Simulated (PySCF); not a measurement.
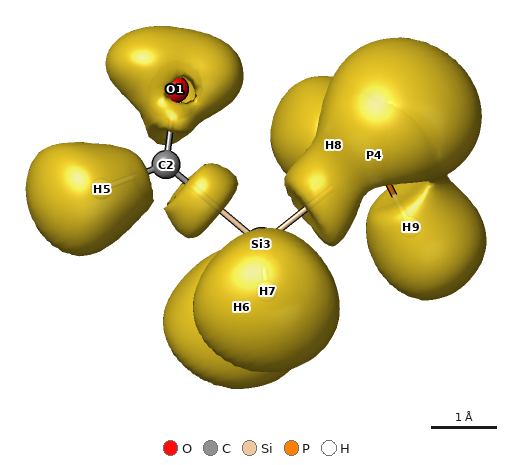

CH5OPSi (SMILES O=C[SiH2]P). Isosurface of the ELF at 0.75 (yellow), seen at a tilt. Only the valence region is drawn (cores and ρ < 0.01 e/Å³ removed).

Geometry: GFN2-xTB, coordinate held.

These are results of PySCF 2.14.0, BP86/pcSseg-1, SCF density, gas phase, non-relativistic, not measurements.

```xyz
9

O    -0.9578    1.9345    0.0111
C    -1.3538    0.8010   -0.0659
Si   -0.1690   -0.6894    0.2128
P     1.7226    0.3432    0.8722
H    -2.4214    0.6089   -0.2972
H    -0.0955   -1.4244   -1.0566
H    -0.7633   -1.5779    1.2154
H     1.7406    0.7799   -0.4500
H     2.3623   -0.7703    0.3276
```

Where are the electrons localised?

Answer. The ELF exceeds this value in one region between bonded C–Si atoms (shared pairs), three regions around hydrogen nuclei, one region on O in which the atom's valence shell and bonds are merged and one joined region spread over several atoms (H, P), in which their bonds and any lone pairs are merged. Along the contacts the grid gives the following. C–O (1.20 Å): the ELF peaks at about 0.85 between the atoms: a short, multiple covalent bond. C–Si (1.92 Å): the ELF peaks at about 1 between the atoms: a covalent bond.

The BP86/pcSseg-1 NMR shielding run behind this (9 atoms in its input) took 11 s (wall time) on one thread of Arm Neoverse V1, with a peak memory of 0.49 GiB. The host was shared with other jobs.
